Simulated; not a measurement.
**Al2SbP: optical-spectrum calculation**

Al2SbP (P3m1, 4 atoms in the cell), computed with DFT PBEsol, scalar-relativistic, plane waves, PAW, no spin polarisation.

It belongs to a series of runs on one base structure; here: independent-particle dielectric function.

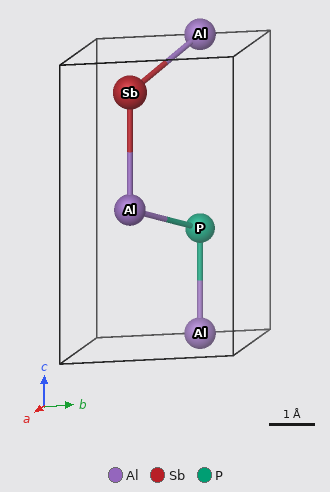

Figure 1. The structure as given in the input (ball-and-stick view of the cell of the calculation, seen slightly off an axis). An atom can appear more than once, as a periodic image.

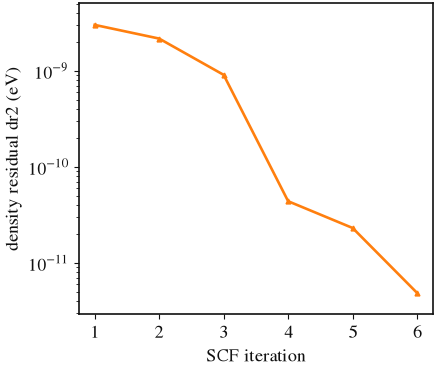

Figure 2. Convergence of the self-consistent field: density residual dr2 against the SCF iteration. The residual falls at every step.

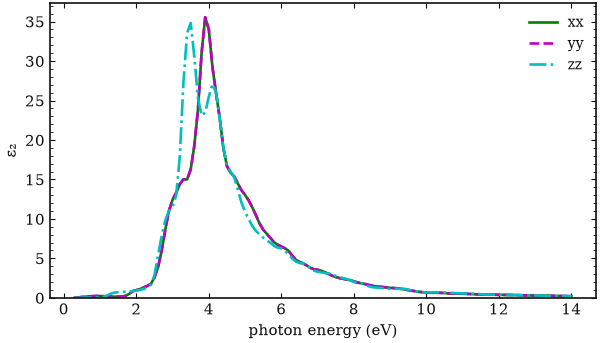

Figure 3. Imaginary part of the dielectric function from interband transitions of independent particles. Its largest value, about 32 on average over the axes, is at 3.9 eV.

The input and output of the run follow.

**The input**
```yaml
crystal:
  lattice:
    - [4.0903641819, 0.0, 0.0]
    - [-2.0451820909, 3.5423592922, 0.0]
    - [0.0, 0.0, 6.7646018145]
  atoms:
    - { symbol: Al, position: [0.3333333333, 0.6666666667, 0.025795683] }
    - { symbol: Al, position: [0.6666666667, 0.3333333333, 0.4768733419] }
    - { symbol: Sb, position: [0.6666666667, 0.3333333333, 0.8698169908] }
    - { symbol: P, position: [0.3333333333, 0.6666666667, 0.3775139844] }
basis:
  ecutwfc: 420
kpoints:
  mp_grid: { grid: [12, 12, 6] }
hamiltonian:
  xc: pbesol
scf:
  occupations: { method: gaussian, width: 0.01 }
  n_extra_bands: 16
output:
  eigenvalues: true
  optics: { e_range: [0, 14], sigma: 0.1, nscf_kmesh: { grid: [18, 18, 10] } }
checkpoint:
  read: start.run
  write: ck
  compress: false
  write_wavefunctions: false
  write_every: 100000
```

Run as:
```bash
dft run input.yaml --threads 2 --pin off --max-ram 6144MiB --backend cpu --events-out ev --progress --plain --runs-dir out
```

**What the program printed**
```
Warning: checkpoint.read: basis.xc_grid differs: saved 2, current 1 (points along each axis for each point of the dense box; where the key is left out runs that use forces, runs that use the stress, dielectric runs by a finite field, finite-displacement phonons, runs of phonons.displacement_patterns under a GGA or a meta-GGA, phonons by method: dfpt, dielectric runs by the response, runs on support functions, runs on PAW files under a meta-GGA or a hybrid on one, runs at kind: all_electron or under a hybrid on a GGA, runs under a text's formulas of a gradient, and runs on PAW files that evaluate rPW86 or Becke's exchange or LYP's correlation can take a finer level, which can go by the root key accuracy; a number is taken as typed: the saved number, typed, holds this deck to the state's level, where the deck is accepted there); the SCF iterates at this deck's level from the saved density; a trajectory continued from that state goes on on another energy surface; basis.xc_grid: 2, typed and accepted, keeps it on the saved one
scf.n_extra_bands = 16 over 13 filled bands (N_el = 26.0): the run solves 29 bands
Engine: dft, aarch64-unknown-linux-gnu
Pseudopotentials: kind: paw
Pseudopotential: Al, paw, valence charge 3, recommended cutoff 420 eV (normal), Al.paw
Pseudopotential: Sb, paw, valence charge 15, recommended cutoff 420 eV (normal), Sb.paw
Pseudopotential: P, paw, valence charge 5, recommended cutoff 420 eV (normal), P.paw
Functional definition: PBEsol
  exchange = pbesol_x
  correlation = pbesol_c
Crystal: 4 atoms, lattice volume = 98.016 Å³
Basis set: ecut = 420 eV, 1919 PW (Γ)
Bands: 29, of which v1, the nominal top of the filled ones, is band 13 counted from 1 (12 counted from 0)
Symmetry: 6 space group operations
Space group: P3m1 (ITA 156), of the structure as read, at distance tolerance 4.6e-5 Å
k-points: 100 of 864 (time reversal used)
Non-local potential: Al, projectors of the file, l = 0: 2, l = 1: 2, l = 2: 1
Non-local potential: Sb, projectors of the file, l = 0: 2, l = 1: 2, l = 2: 2, l = 3: 2
Non-local potential: P, projectors of the file, l = 0: 2, l = 1: 2, l = 2: 2
PAW form: soft (Blöchl's): semilocal exchange-correlation on the pseudo side does not see the compensation charge
PAW frozen core: Al, regenerated for the run's functional, and the local potential with it (the file was generated under x = pbe(κ = 0.804, μ = 0.2195149727645171), c = pbe(β = 0.06672455060314922))
PAW frozen core: Sb, regenerated for the run's functional, and the local potential with it (the file was generated under x = pbe(κ = 0.804, μ = 0.2195149727645171), c = pbe(β = 0.06672455060314922))
PAW frozen core: P, regenerated for the run's functional, and the local potential with it (the file was generated under x = pbe(κ = 0.804, μ = 0.2195149727645171), c = pbe(β = 0.06672455060314922))
PAW one-centre angular grid: Al, 110 points (default); XC on 64 Gauss nodes
PAW one-centre angular grid: Sb, 590 points (default); XC on 64 Gauss nodes
PAW one-centre angular grid: P, 110 points (default); XC on 64 Gauss nodes
Initial density: read from a saved state, or passed on in memory by an earlier SCF of this step, an earlier step, the calling program or the single point that the run made first
Initial wavefunctions: pseudopotential atomic-orbital guess
Functional: x = pbesol(κ = 0.804, μ = 0.12345679012345678), c = pbesol(β = 0.046)
iter 1 solved again at ethr=8.31e-7 eV; its pass at ethr=3.10e-3 eV (dr2=2.16e-4 eV) is discarded
SCF iter   1: F=—  HF=-8198.264304 eV  |F-HF|=—  |Δ(HF+E_count)|=         —  Δρ=2.01e-6  dr2=3.00e-9  ethr=8.31e-7  ⟨swp⟩=4.5  Hψ=26859  notcnv=0
eigensolver tolerance schedule: the retry pair's looser diagonalisation over-reported the residual by 72051.25 of it (diagonalisation noise at an unbounded share of the residual, at the tolerance the schedule requests for it); recorded, not acted on — ethr = c·dr2/N_el stays at c = 1.0e-1
preconditioner: auto → Resta (q_TF=auto, 2.187 Å⁻¹)  ε∞=2.6  [insulator: Δε(μ)=0.271 eV  Ē_g=11.980 eV  σ=0.010 eV  W_gap=1.00  n_scr=22 (ndim 8)  ℏωp=15.0 eV  f_vac=0.001  D(μ)=0.00/eV (n_scr^D=0)  ε∞_Penn≈2.6]
SCF iter   2: F=—  HF=-8198.264304 eV  |F-HF|=—  |Δ(HF+E_count)|=   7.98e-7  Δρ=1.36e-6  dr2=2.16e-9  ethr=1.15e-11  ⟨swp⟩=4.3  Hψ=6137  notcnv=0
SCF iter   3: F=—  HF=-8198.264304 eV  |F-HF|=—  |Δ(HF+E_count)|=  4.15e-10  Δρ=9.44e-7  dr2=9.05e-10  ethr=8.31e-12  ⟨swp⟩=1.0  Hψ=2900  notcnv=0
SCF iter   4: F=—  HF=-8198.264304 eV  |F-HF|=—  |Δ(HF+E_count)|=  2.16e-10  Δρ=1.77e-7  dr2=4.37e-11  ethr=3.48e-12  ⟨swp⟩=2.1  Hψ=3423  notcnv=0
SCF iter   5: F=—  HF=-8198.264304 eV  |F-HF|=—  |Δ(HF+E_count)|=  5.46e-12  Δρ=1.36e-7  dr2=2.30e-11  ethr=1.00e-12  ⟨swp⟩=1.0  Hψ=2904  notcnv=0
SCF iter   6: F=-8198.264304 eV  HF=-8198.264304 eV  |F-HF|=3.64e-12  |Δ(HF+E_count)|=  7.28e-12  Δρ=6.78e-8  dr2=4.84e-12  ethr=1.00e-12  ⟨swp⟩=2.6  Hψ=9432  notcnv=0
SCF 1 converged in 6 iterations: F = -8198.264304 eV  dr2 = 4.84e-12
  greatest PAW one-centre occupation: 0.996 electrons in one spin orbital (limit 2), on the Sb atom at site 2 (counted from 0), in its partial waves of l = 2
NSCF: frozen V_eff on 330 k-points
Optics k sum: 0 of 330 k-points
Optics k sum: 17 of 330 k-points
Optics k sum: 33 of 330 k-points
Optics k sum: 50 of 330 k-points
Optics k sum: 66 of 330 k-points
Optics k sum: 83 of 330 k-points
Optics k sum: 99 of 330 k-points
Optics k sum: 116 of 330 k-points
Optics k sum: 132 of 330 k-points
Optics k sum: 149 of 330 k-points
Optics k sum: 165 of 330 k-points
Optics k sum: 182 of 330 k-points
Optics k sum: 198 of 330 k-points
Optics k sum: 215 of 330 k-points
Optics k sum: 231 of 330 k-points
Optics k sum: 248 of 330 k-points
Optics k sum: 264 of 330 k-points
Optics k sum: 281 of 330 k-points
Optics k sum: 297 of 330 k-points
Optics k sum: 314 of 330 k-points
Optics k sum: 330 of 330 k-points
Optics k sum: 0 of 330 k-points
Optics k sum: 17 of 330 k-points
Optics k sum: 33 of 330 k-points
Optics k sum: 50 of 330 k-points
Optics k sum: 66 of 330 k-points
Optics k sum: 83 of 330 k-points
Optics k sum: 99 of 330 k-points
Optics k sum: 116 of 330 k-points
Optics k sum: 132 of 330 k-points
Optics k sum: 149 of 330 k-points
Optics k sum: 165 of 330 k-points
Optics k sum: 182 of 330 k-points
Optics k sum: 198 of 330 k-points
Optics k sum: 215 of 330 k-points
Optics k sum: 231 of 330 k-points
Optics k sum: 248 of 330 k-points
Optics k sum: 264 of 330 k-points
Optics k sum: 281 of 330 k-points
Optics k sum: 297 of 330 k-points
Optics k sum: 314 of 330 k-points
Optics k sum: 330 of 330 k-points
SCF converged after 6 iterations
Free energy (F): -8198.264304 eV
Harris-Foulkes:  -8198.264304 eV  (|F-HF|=3.64e-12)
Internal energy: -8198.264304 eV  (E = F + TS)
E sigma→0 (E₀):  -8198.264304 eV
Fermi energy:    6.575910 eV
--- Per-component energies (eV) ---
  E_band       = -198.358717
  E_kinetic    = 323.423850
  E_local      = -2223.100959  (includes V_loc(G=0)·N_el)
  E_nonlocal   = 420.659820
  E_hartree    = 1004.085172
  E_xc         = -276.387504
  E_vxc        = -214.597395  (∫ρ·V_xc dr)
  E_paw        = -5965.438419  (= ΣΔE_a)
  E_vpaw       = -512.914301  (= ΣTr[D̂ρ^β])
  E_aug_tail   = -0.000004  (compensation charges beyond the density's cutoff)
  E_ewald      = -1481.922491
  E_core_change = 0.416231  (= ΣΔE_core)
  E_smearing   = -0.000000  (= −TS)
  E_closure    = -0.000000  (closes the sum)
  Σ components = -8198.264304   (vs F -8198.264304, Δ=0.00e0)
--- Band table (eV; the first three rows and the last of 100) ---
  k-point 0: bands = ["-21.8541", "-21.8440", "-21.8440", "-21.8129", "-21.8129", "-5.5873", "-3.8137", "0.1398", "4.2738", "4.2738", "5.5287", "6.4402", "6.4402", "6.7114", "8.6484", "9.1770", "9.1770", "9.9090", "10.8798", "10.8798", "12.4471", "12.4471", "13.0602", "13.8443", "14.6268", "14.6268", "14.7067", "15.8420", "18.4146"]
  k-point 1: bands = ["-21.8540", "-21.8440", "-21.8440", "-21.8129", "-21.8129", "-5.5349", "-3.9566", "0.4437", "4.2911", "4.2911", "4.8011", "6.3903", "6.3903", "6.9532", "9.1710", "9.2260", "9.2260", "9.7062", "10.7361", "10.7361", "12.6640", "12.6640", "13.1697", "13.9919", "14.4377", "14.9490", "14.9490", "15.9538", "17.4169"]
  k-point 2: bands = ["-21.8540", "-21.8440", "-21.8440", "-21.8129", "-21.8129", "-5.4045", "-4.2464", "1.2309", "3.5678", "4.3274", "4.3274", "6.2911", "6.2911", "7.1855", "9.2133", "9.3554", "9.3554", "10.3954", "10.4325", "10.4325", "13.1211", "13.2872", "13.2872", "13.4973", "14.6922", "15.4596", "15.4596", "16.2214", "16.3600"]
  k-point 99: bands = ["-21.8481", "-21.8457", "-21.8438", "-21.8096", "-21.8090", "-4.1328", "-2.6932", "0.1258", "0.6690", "1.9720", "2.7728", "4.1083", "4.7442", "8.0276", "8.2659", "9.7669", "9.9459", "10.9927", "12.1447", "12.2850", "13.3623", "13.4155", "13.5522", "16.2345", "17.5289", "17.7727", "17.8332", "18.6186", "19.5613"]
```

**Summary**

- outcome: converged
- space group (tolerance 0.01 Å): P3m1 (156)
- electrons treated: 26
- free energy: −8198.2643 eV
- Fermi energy: 6.576 eV
- gap on the k-point mesh: 0.27 eV
- hardware: 2 threads of Arm Neoverse V2, 24 GiB of memory available, shared host
- wall time: 3.3 min (CPU time 5.2 min)
- peak memory: 1.9 GiB
